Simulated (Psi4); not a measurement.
## Run report: SiClF2, excited-state calculation

System: SiClF2, multiplicity 2, SMILES F[Si](F)Cl.
Method: TDHF/cc-pVTZ, UHF (Psi4 1.11).

The geometry comes from this level: PBE0-D4/def2-TZVP.

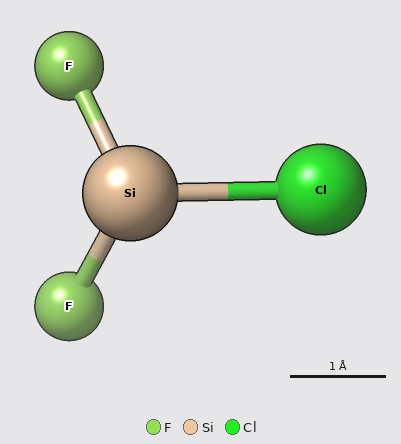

**Figure 1.** The input geometry (ball-and-stick view, seen on its broad side).

### Input (clf2si.py)
```python
import psi4

psi4.set_memory('1600 MB')
psi4.set_num_threads(1)
psi4.core.set_output_file('psi4.out', False)

mol = psi4.geometry("""
0 2
F      1.308200     0.129000     0.798000
Si     0.221200    -0.316500    -0.265700
F     -0.871800    -1.157400     0.514900
Cl    -0.657600     1.344900    -1.047300
symmetry c1
""")

psi4.set_options({
    'basis': 'cc-pVTZ',
    'reference': 'uhf',
    'scf_type': 'disk_df',
    'save_jk': True,
})

from psi4.driver.procrouting.response.scf_response import tdscf_excitations
energy_value, wavefunction = psi4.energy("scf", return_wfn=True)
states = tdscf_excitations(wavefunction, states=3, tda=False)
for k, s in enumerate(states, 1):
    print(f"root {k}: {s['EXCITATION ENERGY'] * 27.211386:.4f} eV  f = {s['OSCILLATOR STRENGTH (LEN)']:.4f}  {s['SYMMETRY']}")
print('E =', round(energy_value, 9))
```

Run on 1 thread of Intel Xeon (Sapphire Rapids), 16 GiB of memory available, shared host.

Launched with:
```bash
python clf2si.py
```

### Log
```
=> Loading Basis Set <=

    Name: CC-PVTZ
    Role: ORBITAL
    Keyword: BASIS

         ---------------------------------------------------------
                                   SCF
                              UHF Reference
                        1 Threads,   1525 MiB Core
         ---------------------------------------------------------

  ==> Geometry <==

    Molecular point group: c1
    Full point group: C1

    Geometry (in Angstrom), charge = 0, multiplicity = 2:

       Center              X                  Y                   Z               Mass
    ------------   -----------------  -----------------  -----------------  -----------------
         F            1.392565960989    -0.055629260398     0.987348679540    18.998403162730
         SI           0.305565960989    -0.501129260398    -0.076351320460    27.976926534650
         F           -0.787434039011    -1.342029260398     0.704248679540    18.998403162730
         CL          -0.573234039011     1.160270739602    -0.857951320460    34.968852682000

  Running in c1 symmetry.

  Rotational constants: A =      0.24566  B =      0.11762  C =      0.08516 [cm^-1]
  Rotational constants: A =   7364.74633  B =   3526.11886  C =   2553.02851 [MHz]
  Nuclear repulsion =  217.599299908054007

  Charge       = 0
  Multiplicity = 2
  Electrons    = 49
  Nalpha       = 25
  Nbeta        = 24

  ==> Algorithm <==

  SCF Algorithm Type is DISK_DF.
  DIIS enabled.
  MOM disabled.
  Fractional occupation disabled.
  Guess Type is SAD.
  Energy threshold   = 1.00e-06
  Density threshold  = 1.00e-06
  Integral threshold = 1.00e-12

  ==> Primary Basis <==

  Basis Set: CC-PVTZ
    Blend: CC-PVTZ
    Number of shells: 44
    Number of basis functions: 128
    Number of Cartesian functions: 148
    Spherical Harmonics?: true
    Max angular momentum: 3

   => Loading Basis Set <=

    Name: (CC-PVTZ AUX)
    Role: JKFIT
    Keyword: DF_BASIS_SCF

  ==> Integral Setup <==

  ==> DiskDFJK: Density-Fitted J/K Matrices <==

    J tasked:                  Yes
    K tasked:                  Yes
    wK tasked:                  No
    Integrals threads:           1
    Memory [MiB]:             1144
    Algorithm:                Core
    Integral Cache:           NONE
    Schwarz Cutoff:          1E-12
    Fitting Condition:       1E-10

   => Auxiliary Basis Set <=

  Basis Set: (CC-PVTZ AUX)
    Blend: CC-PVTZ-JKFIT
    Number of shells: 124
    Number of basis functions: 400
    Number of Cartesian functions: 482
    Spherical Harmonics?: true
    Max angular momentum: 4

  Minimum eigenvalue in the overlap matrix is 4.2835640368E-03.
  Reciprocal condition number of the overlap matrix is 1.0544632831E-03.
    Using symmetric orthogonalization.

  ==> Pre-Iterations <==

  SCF Guess: Superposition of Atomic Densities via on-the-fly atomic UHF (no occupation information).

   -------------------------
    Irrep   Nso     Nmo
   -------------------------
     A        128     128
   -------------------------
    Total     128     128
   -------------------------

  ==> Iterations <==

                           Total Energy        Delta E     RMS |[F,P]|

   @DF-UHF iter SAD:  -946.82066575757210   -9.46821e+02   0.00000e+00
   @DF-UHF iter   1:  -947.49291385743993   -6.72248e-01   3.48728e-03 DIIS/ADIIS
   @DF-UHF iter   2:  -947.54441837427498   -5.15045e-02   2.32190e-03 DIIS/ADIIS
   @DF-UHF iter   3:  -947.56812189164032   -2.37035e-02   2.31739e-04 DIIS/ADIIS
   @DF-UHF iter   4:  -947.56915383883461   -1.03195e-03   7.65776e-05 DIIS
   @DF-UHF iter   5:  -947.56927695982677   -1.23121e-04   2.43574e-05 DIIS
   @DF-UHF iter   6:  -947.56928957661194   -1.26168e-05   7.32500e-06 DIIS
   @DF-UHF iter   7:  -947.56929104860933   -1.47200e-06   2.87126e-06 DIIS
   @DF-UHF iter   8:  -947.56929133416543   -2.85556e-07   1.03799e-06 DIIS
   @DF-UHF iter   9:  -947.56929137225848   -3.80930e-08   3.57080e-07 DIIS
  Energy and wave function converged.

  ==> Post-Iterations <==

   @Spin Contamination Metric:   3.474936991E-03
   @S^2 Expected:                7.500000000E-01
   @S^2 Observed:                7.534749370E-01
   @S   Expected:                5.000000000E-01
   @S   Observed:                5.000000000E-01

    Orbital Energies [Eh]
    ---------------------

    Alpha Occupied:

       1A   -104.859152     2A    -68.915726     3A    -26.321750
       4A    -26.321713     5A    -10.585940     6A     -8.054473
       7A     -8.050850     8A     -8.050634     9A     -6.253354
      10A     -4.363249    11A     -4.356772    12A     -4.356352
      13A     -1.637568    14A     -1.618237    15A     -1.133369
      16A     -0.820211    17A     -0.749679    18A     -0.721032
      19A     -0.715389    20A     -0.688797    21A     -0.668918
      22A     -0.608132    23A     -0.510548    24A     -0.500688
      25A     -0.403677

    Alpha Virtual:

      26A      0.138343    27A      0.143745    28A      0.188391
      29A      0.255832    30A      0.320017    31A      0.334955
      32A      0.353324    33A      0.368778    34A      0.402915
      35A      0.440567    36A      0.497685    37A      0.511220
      38A      0.519722    39A      0.575551    40A      0.655621
      41A      0.689893    42A      0.696705    43A      0.744237
      44A      0.801969    45A      0.835107    46A      0.896255
      47A      0.982516    48A      1.021877    49A      1.046117
      50A      1.073052    51A      1.086960    52A      1.110838
      53A      1.163745    54A      1.181085    55A      1.232973
      56A      1.240263    57A      1.262025    58A      1.327095
      59A      1.355935    60A      1.388889    61A      1.429464
      62A      1.459842    63A      1.560725    64A      1.614411
      65A      1.864495    66A      1.923909    67A      2.236323
      68A      2.239107    69A      2.247913    70A      2.273556
      71A      2.273917    72A      2.277409    73A      2.313727
      74A      2.318010    75A      2.331054    76A      2.384275
      77A      2.385226    78A      2.407425    79A      2.460642
      80A      2.513892    81A      2.531839    82A      2.574922
      83A      2.578195    84A      2.781934    85A      2.790818
      86A      2.838682    87A      2.846158    88A      2.873455
      89A      2.911862    90A      2.926979    91A      2.992788
      92A      3.018599    93A      3.194546    94A      3.398324
      95A      4.152030    96A      5.161818    97A      5.191902
      98A      5.204218    99A      5.216015   100A      5.328273
     101A      5.715823   102A      5.719063   103A      7.340385
     104A      7.344291   105A      7.362707   106A      7.363323
     107A      7.366682   108A      7.367679   109A      7.377758
     110A      7.392191   111A      7.397525   112A      7.400993
     113A      7.412106   114A      7.419790   115A      7.450235
     116A      7.456272   117A      8.863025   118A      8.882439
     119A      8.903927   120A      8.950520   121A      9.163480
     122A      9.184006   123A      9.196540   124A      9.244949
     125A      9.314544   126A      9.356523   127A     11.601714
     128A     11.652662

    Beta Occupied:

       1A   -104.857544     2A    -68.908792     3A    -26.318176
       4A    -26.318138     5A    -10.584166     6A     -8.050136
       7A     -8.049774     8A     -8.048023     9A     -6.241501
      10A     -4.352235    11A     -4.352087    12A     -4.343427
      13A     -1.626973    14A     -1.607649    15A     -1.120347
      16A     -0.799168    17A     -0.733399    18A     -0.713079
      19A     -0.699814    20A     -0.677277    21A     -0.665732
      22A     -0.579339    23A     -0.499194    24A     -0.498195

    Beta Virtual:

      25A      0.024749    26A      0.173156    27A      0.178860
      28A      0.193102    29A      0.280340    30A      0.348937
      31A      0.360258    32A      0.375104    33A      0.390466
      34A      0.428948    35A      0.453832    36A      0.507589
      37A      0.514333    38A      0.538844    39A      0.600957
      40A      0.666031    41A      0.701221    42A      0.702343
      43A      0.754054    44A      0.818495    45A      0.845790
      46A      0.906393    47A      0.987155    48A      1.028905
      49A      1.059276    50A      1.076383    51A      1.095944
      52A      1.123405    53A      1.191168    54A      1.204219
      55A      1.243070    56A      1.253264    57A      1.273886
      58A      1.359713    59A      1.361621    60A      1.409273
      61A      1.435556    62A      1.481029    63A      1.567382
      64A      1.621646    65A      1.869489    66A      1.930347
      67A      2.239157    68A      2.241159    69A      2.249101
      70A      2.276374    71A      2.278640    72A      2.306205
      73A      2.322844    74A      2.333785    75A      2.336794
      76A      2.385625    77A      2.387702    78A      2.412385
      79A      2.466133    80A      2.519834    81A      2.536478
      82A      2.577474    83A      2.579049    84A      2.788719
      85A      2.796221    86A      2.844431    87A      2.851391
      88A      2.884565    89A      2.917449    90A      2.929308
      91A      2.997494    92A      3.023627    93A      3.198741
      94A      3.404566    95A      4.157346    96A      5.168501
      97A      5.196726    98A      5.205978    99A      5.218400
     100A      5.331143   101A      5.722004   102A      5.726711
     103A      7.342394   104A      7.346030   105A      7.364176
     106A      7.365039   107A      7.368131   108A      7.369795
     109A      7.379325   110A      7.395120   111A      7.400350
     112A      7.404087   113A      7.414317   114A      7.423162
     115A      7.452932   116A      7.459264   117A      8.866911
     118A      8.885147   119A      8.907994   120A      8.954237
     121A      9.169482   122A      9.189892   123A      9.201877
     124A      9.248764   125A      9.320780   126A      9.362677
     127A     11.604639   128A     11.655747

    Final Occupation by Irrep:
              A
    DOCC [    24 ]
    SOCC [     1 ]
    NA   [    25 ]
    NB   [    24 ]

  @DF-UHF Final Energy:  -947.56929137225848

   => Energetics <=

    Nuclear Repulsion Energy =            217.5992999080540073
    One-Electron Energy =               -1748.4268818380442099
    Two-Electron Energy =                 583.2582905577316978
    Total Energy =                       -947.5692913722584763

  UHF NO Occupations:
  HONO-2 :   23  A 1.9997932
  HONO-1 :   24  A 1.9987510
  HONO-0 :   25  A 1.0000000
  LUNO+0 :   26  A 0.0012490
  LUNO+1 :   27  A 0.0002068
  LUNO+2 :   28  A 0.0001276
  LUNO+3 :   29  A 0.0000467

Computation Completed

Properties will be evaluated at   0.000000,   0.000000,   0.000000 [a0]

Properties computed using the SCF density matrix

 Multipole Moments:

 ------------------------------------------------------------------------------------
     Multipole            Electronic (a.u.)      Nuclear  (a.u.)        Total (a.u.)
 ------------------------------------------------------------------------------------

 L = 1.  Multiply by 2.5417464519 to convert [e a0] to [Debye]
 Dipole X            :          0.2049039           -0.0394346            0.1654693
 Dipole Y            :         -0.4294553            0.2454116           -0.1840436
 Dipole Z            :          0.3718113           -0.8120431           -0.4402318
 Magnitude           :                                                    0.5050309

 ------------------------------------------------------------------------------------

	total time  =          4 seconds =       0.07 minutes

******************************************************************************************
**********                               WARNING                                **********
**********       The names of excited state variables changed between 1.5       **********
**********     and 1.6. For a quick solution, remove the symmetry specifier     **********
**********   from the variable name. For full details, see 'Notes on Psivars'   **********
**********                        in the documentation.                         **********
******************************************************************************************

         ---------------------------------------------------------
                         TDSCF excitation energies
         ---------------------------------------------------------

  ==> Options <==

     Residual threshold  : 1.0000e-04
     Initial guess       : denominators
     Reference           : UHF
     Solver type         : RPA (Hamiltonian)

  ==> Requested Excitations <==

      3 singlet states with A symmetry

  ==> Seeking the lowest 3 singlet states with A symmetry

                        Generalized Hamiltonian Solver

  ==> Options <==

    Max number of iterations        = 60
    Eigenvector tolerance           = 1.0000e-04
    Max number of expansion vectors = 600

  => Iterations <=
                              Max[D[value]]     Max[|R|]   # vectors
  HamiltonianSolver iter   1:   2.99782e-01  2.36607e-01     12
  HamiltonianSolver iter   2:   2.99799e-02  9.82592e-02     18
  HamiltonianSolver iter   3:   2.83132e-03  4.40334e-02     24
  HamiltonianSolver iter   4:   6.34193e-04  2.10719e-02     30
  HamiltonianSolver iter   5:   1.05858e-04  8.76503e-03     36
  HamiltonianSolver iter   6:   2.84767e-05  8.87769e-03     42
  HamiltonianSolver iter   7:   4.82872e-05  1.56461e-02     48
  HamiltonianSolver iter   8:   3.71576e-04  6.39216e-02     54
  HamiltonianSolver iter   9:   6.34565e-04  2.25163e-02     60
  HamiltonianSolver iter  10:   7.16485e-05  7.49878e-03     64
  HamiltonianSolver iter  11:   8.43402e-06  2.87767e-03     68
  HamiltonianSolver iter  12:   1.10165e-06  1.00502e-03     72
  HamiltonianSolver iter  13:   1.00685e-07  2.99714e-04     76
  HamiltonianSolver iter  14:   1.16226e-08  9.78190e-05     80      Converged

******************************************************************************************
**********                               WARNING                                **********
**********  Length-gauge rotatory strengths are **NOT** gauge-origin invariant  **********
******************************************************************************************

                                    Excitation Energy         Total Energy        Oscillator Strength             Rotatory Strength
     #   Sym: GS->ES (Trans)        au              eV              au          au (length)    au (velocity)    au (length)    au (velocity)
    ---- -------------------- --------------- --------------- --------------- --------------- --------------- --------------- ---------------
     1        A->A (1 A)       0.25028         6.81041        -947.31901       0.0709          0.0697          0.0000          0.0000
     2        A->A (1 A)       0.26414         7.18751        -947.30516       0.1996          0.1990         -0.0000         -0.0000
     3        A->A (1 A)       0.26513         7.21453        -947.30416       0.0339          0.0326         -0.0000         -0.0000

Contributing excitations and de-excitations
Only contributions with abs(coeff) > 1.00e-01 will be printed:

Excited State    1 (1 A):   0.25028 au   182.05 nm f = 0.0709
Alpha orbitals:
  Sums of squares: Xssq =  9.268108e-01; Yssq =  1.731534e-03; Xssq - Yssq =  9.250793e-01
     25a (a) ->  26a (a)   -0.927669 (86.057%)
     25a (a) ->  32a (a)    0.157966 ( 2.495%)
     25a (a) ->  34a (a)    0.100427 ( 1.009%)
Beta orbitals:
  Sums of squares: Xssq =  7.663271e-02; Yssq =  1.711989e-03; Xssq - Yssq =  7.492072e-02
     24a (b) ->  25a (b)    0.240813 ( 5.799%)

Excited State    2 (1 A):   0.26414 au   172.50 nm f = 0.1996
Alpha orbitals:
  Sums of squares: Xssq =  6.872555e-01; Yssq =  1.927668e-03; Xssq - Yssq =  6.853278e-01
     23a (a) ->  27a (a)    0.109975 ( 1.209%)
     25a (a) ->  27a (a)   -0.768758 (59.099%)
     25a (a) ->  29a (a)   -0.108407 ( 1.175%)
     25a (a) ->  30a (a)    0.122844 ( 1.509%)
     25a (a) ->  31a (a)    0.129966 ( 1.689%)
Beta orbitals:
  Sums of squares: Xssq =  3.171875e-01; Yssq =  2.515342e-03; Xssq - Yssq =  3.146722e-01
     23a (b) ->  25a (b)    0.511873 (26.201%)
     23a (b) ->  27a (b)   -0.137926 ( 1.902%)
     23a (b) ->  29a (b)   -0.116672 ( 1.361%)

Excited State    3 (1 A):   0.26513 au   171.85 nm f = 0.0339
Alpha orbitals:
  Sums of squares: Xssq =  3.339303e-01; Yssq =  2.648890e-03; Xssq - Yssq =  3.312814e-01
     25a (a) ->  27a (a)   -0.536690 (28.804%)
     25a (a) ->  30a (a)    0.125843 ( 1.584%)
Beta orbitals:
  Sums of squares: Xssq =  6.711566e-01; Yssq =  2.438066e-03; Xssq - Yssq =  6.687186e-01
     23a (b) ->  25a (b)   -0.755854 (57.131%)
     23a (b) ->  27a (b)    0.193291 ( 3.736%)
     23a (b) ->  29a (b)    0.181269 ( 3.286%)

******************************************************************************************
**********                               WARNING                                **********
**********       The names of excited state variables changed between 1.5       **********
**********     and 1.6. For a quick solution, remove the symmetry specifier     **********
**********   from the variable name. For full details, see 'Notes on Psivars'   **********
**********                        in the documentation.                         **********
******************************************************************************************
```

### Standard output
```
root 1: 6.8104 eV  f = 0.0709  A
root 2: 7.1875 eV  f = 0.1996  A
root 3: 7.2145 eV  f = 0.0339  A
E = -947.569291372
```

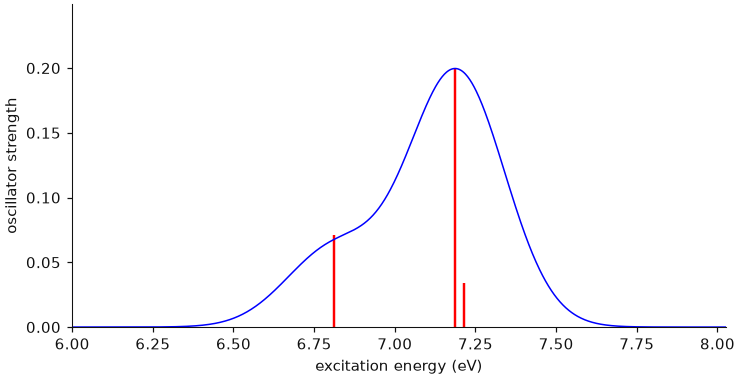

**Figure 2.** Computed excitations as sticks (degenerate states added up, dark ones marked on the axis), with a Gaussian envelope of 0.35 eV full width at half maximum, scaled to the tallest. Of the 3 states the lowest lies at 6.81 eV (f = 0.071); the strongest line is at 7.19 eV, or 172 nm (f = 0.200).

### Key numbers

- outcome: converged
- total energy: −947.569291 hartree
- basis functions: 128
- ⟨S²⟩: 0.753
- dipole moment: 1.28 D
- lowest excitation: 6.81 eV
- wall time: 23 s
- peak memory: 0.39 GiB
